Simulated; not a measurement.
**Geometry relaxation, with input and output: C2H5AlN2 (charge +1)**

The run: geometry relaxation of C2H5AlN2, charge +1, multiplicity 2. Method and program: r2SCAN/def2-SVP, UKS.

The geometry comes from this level: PBE0-D4/def2-TZVP. Figures and captions count atoms from 1; the log counts them from 0 in places.

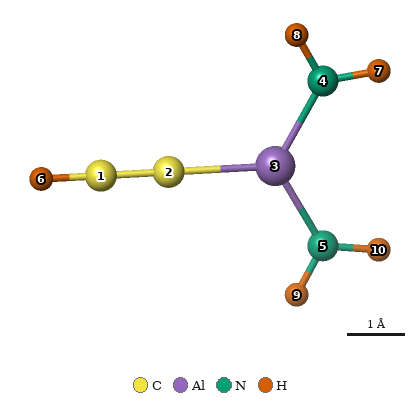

The input geometry (ball-and-stick view, seen at a tilt; atoms are numbered from 1 in the order of the input). Sticks mark near contacts.

## Input file
```yaml
basis:
  gaussian:
    orbitals: def2-SVP
crystal:
  periodic: [false, false, false]
  atoms:
    - {symbol: C, position_ang: [-2.368100, 1.221100, 0.873300]}
    - {symbol: C, position_ang: [-1.345900, 0.693600, 0.497800]}
    - {symbol: Al, position_ang: [0.265700, -0.138000, -0.094200]}
    - {symbol: "N", position_ang: [0.247600, -1.861100, -0.467000]}
    - {symbol: N, position_ang: [1.722400, 0.842900, -0.249900]}
    - {symbol: H, position_ang: [-3.269100, 1.686000, 1.204200]}
    - {symbol: H, position_ang: [1.027400, -2.410800, -0.785900]}
    - {symbol: H, position_ang: [-0.574800, -2.435200, -0.383700]}
    - {symbol: H, position_ang: [1.750000, 1.827100, -0.041300]}
    - {symbol: H, position_ang: [2.627700, 0.523400, -0.550300]}
relax: {}
total_charge: 1
hamiltonian:
  xc: r2scan
magnetization:
  spin_polarized: true
  initial_magnetization: 1
```

Hardware: 1 thread of Intel Xeon @ 2.50GHz (Skylake/Cascade Lake), 32 GiB of memory available, shared host.

Launch command:
```bash
dft run input.yaml --threads 1 --pin off --max-ram 3480MiB --events-out events.jsonl --progress --plain --runs-dir runs
```

## What the program printed
```
The last accepted step is kept in runs//last_step.txt (removed where the run ends without a failure and the disk answers)
Functional definition: r2SCAN
  name "r2SCAN"
  parameter k0 = 0.174
  parameter k1 = 0.065
  parameter a1 = 4.9479
  exchange = r2scan_x(k0 = k0, k1 = k1, a1 = a1)
  correlation = r2scan_c
1143 factors; their error is unknown
mean field evaluation 1: about -11695.5332 eV, gradient 6.4e1 eV
mean field evaluation 2: about -11680.7238 eV, gradient 8.0e1 eV
mean field evaluation 4: about -11711.4713 eV, gradient 2.3e1 eV
mean field evaluation 8: about -11714.4525 eV, gradient 4.2e0 eV
mean field evaluation 16: about -11714.5942 eV, gradient 7.9e-1 eV
mean field evaluation 32: about -11714.5513 eV, gradient 2.3e-2 eV
mean field evaluation 64: about -11714.5497 eV, gradient 8.7e-2 eV
mean field evaluation 96: about -11713.7670 eV, gradient 5.6e-2 eV
mean field -11714.55131825 eV, -430.5018205375 hartree, gradient 9.1e-8 eV, S^2 0.764179; 7 other end points of the search recorded, 0 dependent functions left out
the calculation of the forces begins
reference -11714.55133166 eV, -430.5018210302 hartree; 22, 21 occupied and 77, 78 virtual orbitals, 1143 factors
relax step   1: F+E_penalty+E_count = -11714.55131825 eV  Δ(F+E_penalty+E_count) = +0.000e0 eV  max|allowed force component| = 1.998e0 eV/Å  Δτ_max = 0.0000 Å  (443 SCF iters, accepted)
these checks for a lower state are left out or cut short: starts, cluster_reference, orbital_swaps, neighbouring_geometries, increment
1143 factors; their error is unknown
mean field -11714.70161502 eV, -430.5073438421 hartree, gradient 2.8e-6 eV, S^2 0.765480; 1 other end points of the search recorded, 0 dependent functions left out
the calculation of the forces begins
reference -11714.70162847 eV, -430.5073443362 hartree; 22, 21 occupied and 77, 78 virtual orbitals, 1143 factors
relax step   2: F+E_penalty+E_count = -11714.70161502 eV  Δ(F+E_penalty+E_count) = -1.503e-1 eV  max|allowed force component| = 1.137e0 eV/Å  Δτ_max = 0.1278 Å  (94 SCF iters, accepted)
these checks for a lower state are left out or cut short: starts, cluster_reference, orbital_swaps, neighbouring_geometries, increment
1143 factors; their error is unknown
mean field evaluation 128: about -11714.8009 eV, gradient 2.1e-1 eV
mean field -11714.75484368 eV, -430.5092999593 hartree, gradient 9.8e-6 eV, S^2 0.767444; 0 other end points of the search recorded, 0 dependent functions left out
the calculation of the forces begins
reference -11714.75485719 eV, -430.5093004556 hartree; 22, 21 occupied and 77, 78 virtual orbitals, 1143 factors
relax step   3: F+E_penalty+E_count = -11714.75484368 eV  Δ(F+E_penalty+E_count) = -5.323e-2 eV  max|allowed force component| = 4.276e-1 eV/Å  Δτ_max = 0.1179 Å  (59 SCF iters, accepted)
these checks for a lower state are left out or cut short: starts, cluster_reference, orbital_swaps, neighbouring_geometries, increment
1143 factors; their error is unknown
mean field -11714.77155363 eV, -430.5099140386 hartree, gradient 2.1e-5 eV, S^2 0.767977; 0 other end points of the search recorded, 0 dependent functions left out
the calculation of the forces begins
reference -11714.77156714 eV, -430.5099145349 hartree; 22, 21 occupied and 77, 78 virtual orbitals, 1143 factors
relax step   4: F+E_penalty+E_count = -11714.77155363 eV  Δ(F+E_penalty+E_count) = -1.671e-2 eV  max|allowed force component| = 2.200e-1 eV/Å  Δτ_max = 0.0506 Å  (53 SCF iters, accepted)
these checks for a lower state are left out or cut short: starts, cluster_reference, orbital_swaps, neighbouring_geometries, increment
1143 factors; their error is unknown
mean field evaluation 160: about -11714.7751 eV, gradient 3.1e-5 eV
mean field -11714.77514539 eV, -430.5100460333 hartree, gradient 1.6e-5 eV, S^2 0.768428; 0 other end points of the search recorded, 0 dependent functions left out
the calculation of the forces begins
reference -11714.77515888 eV, -430.5100465292 hartree; 22, 21 occupied and 77, 78 virtual orbitals, 1143 factors
relax step   5: F+E_penalty+E_count = -11714.77514539 eV  Δ(F+E_penalty+E_count) = -3.592e-3 eV  max|allowed force component| = 1.316e-1 eV/Å  Δτ_max = 0.0693 Å  (53 SCF iters, accepted)
these checks for a lower state are left out or cut short: starts, cluster_reference, orbital_swaps, neighbouring_geometries, increment
1143 factors; their error is unknown
mean field -11714.77810368 eV, -430.5101547483 hartree, gradient 2.5e-5 eV, S^2 0.768173; 0 other end points of the search recorded, 0 dependent functions left out
the calculation of the forces begins
reference -11714.77811717 eV, -430.5101552443 hartree; 22, 21 occupied and 77, 78 virtual orbitals, 1143 factors
relax step   6: F+E_penalty+E_count = -11714.77810368 eV  Δ(F+E_penalty+E_count) = -2.958e-3 eV  max|allowed force component| = 4.350e-2 eV/Å  Δτ_max = 0.0182 Å  (46 SCF iters, accepted)
these checks for a lower state are left out or cut short: starts, cluster_reference, orbital_swaps, neighbouring_geometries, increment
1143 factors; their error is unknown
mean field -11714.77860194 eV, -430.5101730591 hartree, gradient 1.9e-5 eV, S^2 0.768139; 0 other end points of the search recorded, 0 dependent functions left out
the calculation of the forces begins
reference -11714.77861544 eV, -430.5101735551 hartree; 22, 21 occupied and 77, 78 virtual orbitals, 1143 factors
relax step   7: F+E_penalty+E_count = -11714.77860194 eV  Δ(F+E_penalty+E_count) = -4.983e-4 eV  max|allowed force component| = 1.872e-2 eV/Å  Δτ_max = 0.0125 Å  (47 SCF iters, accepted)
these checks for a lower state are left out or cut short: starts, cluster_reference, orbital_swaps, neighbouring_geometries, increment
1143 factors; their error is unknown
mean field -11714.77877128 eV, -430.5101792824 hartree, gradient 2.0e-5 eV, S^2 0.768179; 0 other end points of the search recorded, 0 dependent functions left out
the calculation of the forces begins
reference -11714.77878478 eV, -430.5101797784 hartree; 22, 21 occupied and 77, 78 virtual orbitals, 1143 factors
relax step   8: F+E_penalty+E_count = -11714.77877128 eV  Δ(F+E_penalty+E_count) = -1.693e-4 eV  max|allowed force component| = 9.455e-3 eV/Å  Δτ_max = 0.0127 Å  (44 SCF iters, accepted)
1143 factors; their error is unknown
mean field evaluation 192: about -11714.2780 eV, gradient 9.4e0 eV
mean field evaluation 224: about -11713.3005 eV, gradient 1.0e1 eV
```

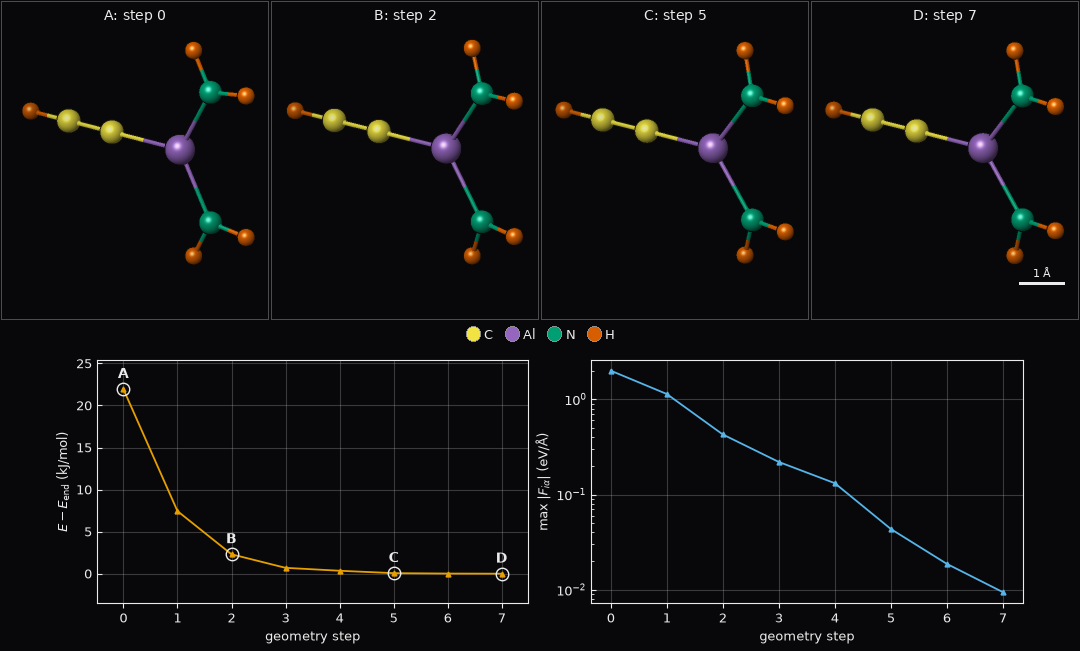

Frames of the relaxation (ball-and-stick view, seen at a tilt) above the curves, on which the letters mark them (the first geometry is step 0 here and step 1 in the log).

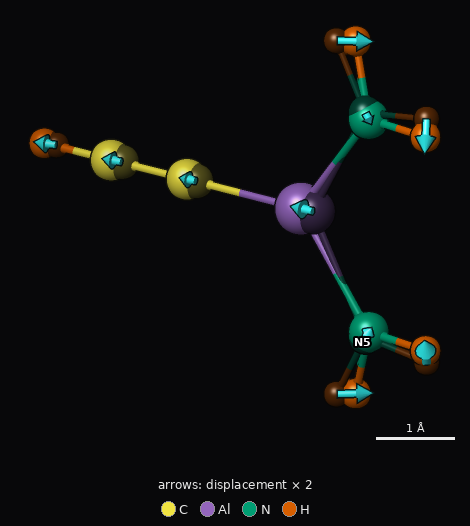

Start (faint) and end (solid) with the displacements as teal arrows, magnified 2 times (ball-and-stick view, seen at a tilt). The two geometries are laid on each other by the best rigid fit. The largest moves after the best rigid fit, 0.25 Å, are those of H8 and H9. By element the largest moves are H 0.25 Å, Al 0.19 Å, C 0.15 Å, N 0.09 Å. Distances before and after: Al3–N4 1.763 → 1.825 Å, C2–Al3 1.908 → 1.856 Å, N4–H7 1.006 → 1.023 Å, C1–C2 1.210 → 1.225 Å. Among the angles that change: N4–Al3–N5 122.2° → 106.7°, C2–Al3–N4 118.9° → 126.6°. The energy falls by 21.9 kJ/mol in 7 geometry steps. Largest force component: 2 eV/Å at the start, 0.0095 eV/Å at the end. (Atoms are counted from 1 in the order of the input.)

```
mean field -11714.77877128 eV, -430.5101792824 hartree, gradient 2.1e-5 eV, S^2 0.768179; 8 other end points of the search recorded, 0 dependent functions left out
the calculation of the forces begins
reference -11714.77878478 eV, -430.5101797784 hartree; 22, 21 occupied and 77, 78 virtual orbitals, 1143 factors
Total energy: -11714.77878478 eV, -430.5101797784 hartree
Atom 0 at    -2.502029     1.292731     0.890848 Å, force     0.001408    -0.000545    -0.002253 eV/Å
Atom 1 at    -1.463752     0.755727     0.524621 Å, force     0.002732    -0.001687     0.002546 eV/Å
Atom 2 at     0.104992    -0.054174    -0.046521 Å, force    -0.009455     0.005173     0.005291 eV/Å
Atom 3 at     0.329724    -1.814508    -0.470239 Å, force    -0.002391    -0.001240     0.000725 eV/Å
Atom 4 at     1.728700     0.749303    -0.263130 Å, force    -0.004215     0.005617    -0.006352 eV/Å
Atom 5 at    -3.417413     1.766222     1.213125 Å, force    -0.001759     0.000863     0.000895 eV/Å
Atom 6 at     1.156988    -2.238915    -0.897218 Å, force     0.005634    -0.003994    -0.000936 eV/Å
Atom 7 at    -0.366668    -2.546738    -0.299344 Å, force    -0.001796    -0.002091    -0.002285 eV/Å
Atom 8 at     1.950528     1.702427     0.041302 Å, force     0.002122     0.001414     0.001675 eV/Å
Atom 9 at     2.561831     0.336927    -0.690444 Å, force     0.007719    -0.003510     0.000694 eV/Å
Dipole moment:     0.680340    -0.351466    -0.243204 e Å
```

## Trajectory as extended XYZ (Å, eV, eV/Å), 8 frames, from step=1 to step=8
```
10
Properties=species:S:1:pos:R:3:forces:R:3 step=1 energy=-11714.55132
C    -2.3681    1.2211    0.8733   -1.1731   0.6060   0.4214
C    -1.3459    0.6936    0.4978    1.9984  -1.0245  -0.8147
Al    0.2657   -0.1380   -0.0942   -1.9653   1.0105   0.7566
N     0.2476   -1.8611   -0.4670    0.4878  -0.1706  -0.0587
N     1.7224    0.8429   -0.2499    0.4113  -0.3072  -0.0689
H    -3.2691    1.6860    1.2042   -0.4457   0.2301   0.1636
H     1.0274   -2.4108   -0.7859    0.4931  -0.5404  -0.3479
H    -0.5748   -2.4352   -0.3837   -0.6247  -0.5007   0.0789
H     1.7500    1.8271   -0.0413    0.0732   0.7792   0.1816
H     2.6277    0.5234   -0.5503    0.7451  -0.0823  -0.3118
10
Properties=species:S:1:pos:R:3:forces:R:3 step=2 energy=-11714.70161
C    -2.4179    1.2490    0.8654    0.2165  -0.1124  -0.0720
C    -1.3692    0.7040    0.5264    0.1869  -0.1006  -0.0172
Al    0.2433   -0.1333   -0.0010   -1.1368   0.5911   0.3573
N     0.2786   -1.8690   -0.4361    0.6034  -0.4971  -0.3771
N     1.7438    0.8174   -0.2202    0.7710  -0.1926  -0.3538
H    -3.3372    1.7267    1.1617   -0.0881   0.0465   0.0203
H     1.0441   -2.3745   -0.9073   -0.3192   0.0892   0.1750
H    -0.5290   -2.4842   -0.3272   -0.0610  -0.1479   0.0303
H     1.8120    1.8080    0.0175    0.0882   0.1263   0.0528
H     2.6145    0.5051   -0.6761   -0.2608   0.1976   0.1843
10
Properties=species:S:1:pos:R:3:forces:R:3 step=3 energy=-11714.75484
C    -2.4580    1.2702    0.8721    0.3176  -0.1641  -0.1154
C    -1.4132    0.7292    0.5112   -0.2125   0.1085   0.0929
Al    0.1727   -0.0907   -0.0509   -0.3817   0.2010   0.0879
N     0.2929   -1.8562   -0.4693    0.0063  -0.4141  -0.0209
N     1.7430    0.8027   -0.2559    0.3533   0.2198   0.0311
H    -3.3769    1.7462    1.1875    0.0607  -0.0313  -0.0221
H     1.0753   -2.3443   -0.9267   -0.2188   0.1088   0.1101
H    -0.4548   -2.5401   -0.2550    0.3417   0.2875  -0.1078
H     1.8943    1.7668    0.0911   -0.0483  -0.4276  -0.1662
H     2.6076    0.4652   -0.7012   -0.2183   0.1115   0.1104
10
Properties=species:S:1:pos:R:3:forces:R:3 step=4 energy=-11714.77155
C    -2.4782    1.2808    0.8774    0.0876  -0.0448  -0.0382
C    -1.4380    0.7427    0.5116   -0.1640   0.0841   0.0668
Al    0.1318   -0.0681   -0.0558    0.1078  -0.0588   0.0044
N     0.3182   -1.8405   -0.4585   -0.1051  -0.1028  -0.0513
N     1.7432    0.7716   -0.2483    0.0316   0.1507  -0.0341
H    -3.3951    1.7553    1.1980    0.0365  -0.0189  -0.0115
H     1.1028   -2.3021   -0.9315   -0.0655   0.0640   0.0821
H    -0.4099   -2.5420   -0.2600    0.1797   0.1362  -0.0348
H     1.9205    1.7311    0.0829   -0.0136  -0.2200  -0.0621
H     2.5876    0.4202   -0.7128   -0.0950   0.0102   0.0787
10
Properties=species:S:1:pos:R:3:forces:R:3 step=5 energy=-11714.77514
C    -2.4996    1.2916    0.8881   -0.0511   0.0265   0.0166
C    -1.4640    0.7567    0.5139    0.0087  -0.0054   0.0082
Al    0.0997   -0.0499   -0.0635    0.1316  -0.0627  -0.1124
N     0.3242   -1.8136   -0.4885    0.0554  -0.0037   0.0659
N     1.7256    0.7565   -0.2830    0.0362  -0.0527   0.0675
H    -3.4131    1.7634    1.2174   -0.0080   0.0042   0.0022
H     1.1489   -2.2589   -0.9034   -0.0556   0.0726   0.0035
H    -0.3608   -2.5414   -0.2624   -0.0257  -0.0221  -0.0253
H     1.9473    1.6896    0.0779    0.0040   0.0340  -0.0245
H     2.5747    0.3549   -0.6934   -0.0956   0.0092  -0.0016
10
Properties=species:S:1:pos:R:3:forces:R:3 step=6 energy=-11714.77810
C    -2.4982    1.2909    0.8876   -0.0093   0.0051  -0.0002
C    -1.4608    0.7547    0.5178    0.0236  -0.0126  -0.0023
Al    0.1078   -0.0550   -0.0560    0.0164  -0.0074  -0.0150
N     0.3276   -1.8177   -0.4740   -0.0083  -0.0347   0.0080
N     1.7302    0.7535   -0.2671    0.0268   0.0288   0.0104
H    -3.4128    1.7637    1.2126   -0.0034   0.0017   0.0014
H     1.1447   -2.2572   -0.9074   -0.0199   0.0350   0.0134
H    -0.3705   -2.5425   -0.2769    0.0141   0.0048  -0.0131
H     1.9437    1.7005    0.0637    0.0036  -0.0175  -0.0147
H     2.5713    0.3582   -0.6974   -0.0435  -0.0031   0.0121
10
Properties=species:S:1:pos:R:3:forces:R:3 step=7 energy=-11714.77860
C    -2.4993    1.2914    0.8889   -0.0046   0.0025  -0.0012
C    -1.4615    0.7548    0.5211    0.0091  -0.0051   0.0013
Al    0.1072   -0.0550   -0.0509   -0.0019   0.0009   0.0025
N     0.3290   -1.8165   -0.4700   -0.0151  -0.0122  -0.0040
N     1.7294    0.7515   -0.2643    0.0049   0.0187   0.0020
H    -3.4144    1.7646    1.2123   -0.0039   0.0020   0.0017
H     1.1498   -2.2478   -0.9028    0.0068   0.0066   0.0028
H    -0.3697   -2.5443   -0.2893    0.0038  -0.0033  -0.0022
H     1.9466    1.7020    0.0521    0.0041  -0.0011  -0.0038
H     2.5658    0.3483   -0.6942   -0.0032  -0.0090   0.0010
10
Properties=species:S:1:pos:R:3:forces:R:3 step=8 energy=-11714.77877
C    -2.5020    1.2927    0.8908    0.0014  -0.0005  -0.0023
C    -1.4638    0.7557    0.5246    0.0027  -0.0017   0.0025
Al    0.1050   -0.0542   -0.0465   -0.0095   0.0052   0.0053
N     0.3297   -1.8145   -0.4702   -0.0024  -0.0012   0.0007
N     1.7287    0.7493   -0.2631   -0.0042   0.0056  -0.0064
H    -3.4174    1.7662    1.2131   -0.0018   0.0009   0.0009
H     1.1570   -2.2389   -0.8972    0.0056  -0.0040  -0.0009
H    -0.3667   -2.5467   -0.2993   -0.0018  -0.0021  -0.0023
H     1.9505    1.7024    0.0413    0.0021   0.0014   0.0017
H     2.5618    0.3369   -0.6904    0.0077  -0.0035   0.0007
```

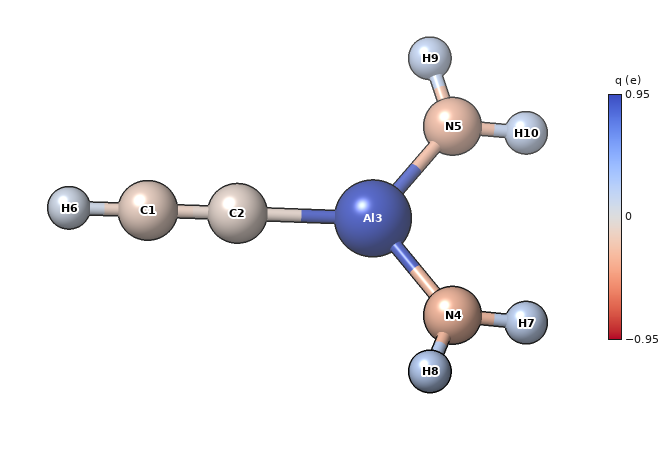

Mulliken charges, as the colour of each atom (ball-and-stick view, seen at a tilt; atoms are numbered from 1 in the order of the input). By element: C −0.14 to −0.08, Al +0.90, N −0.32 and H +0.10 to +0.22 e.

## Results in brief

```csv
quantity,value
outcome,converged
total energy,−430.510180 hartree
basis functions,99
largest force,0.012 eV/Å
⟨S²⟩,0.768
SCF solution under orbital rotations,stable
wall time,2.6 min
peak memory,0.3 GiB
```
